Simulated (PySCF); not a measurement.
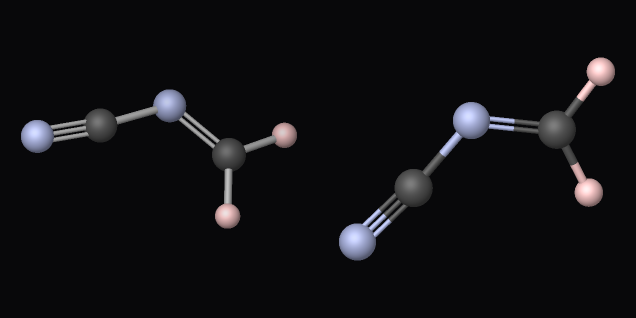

Two views of one molecule. Colours: carbon dark grey, nitrogen light blue, hydrogen pink.

The computed structure is the end point of a PBE0-D3(BJ)/def2-SVP optimisation. No frequency run is at hand to confirm it as a minimum.

Describe the molecule.

It has 6 atoms: 2 carbon, 2 hydrogen and 2 nitrogen (C₂H₂N₂). Its SMILES string is `C=NC#N`. It has no ring. Among its groups: nitrile, imine. The point group is Cs. All atoms lie on one plane. Coordination: 1 C trigonal planar; 1 N bent; 1 C linear.

Run time: the PBE0-D3(BJ)/def2-SVP geometry optimisation behind this (6 atoms in its input) took 20 s on one thread (processor not recorded).
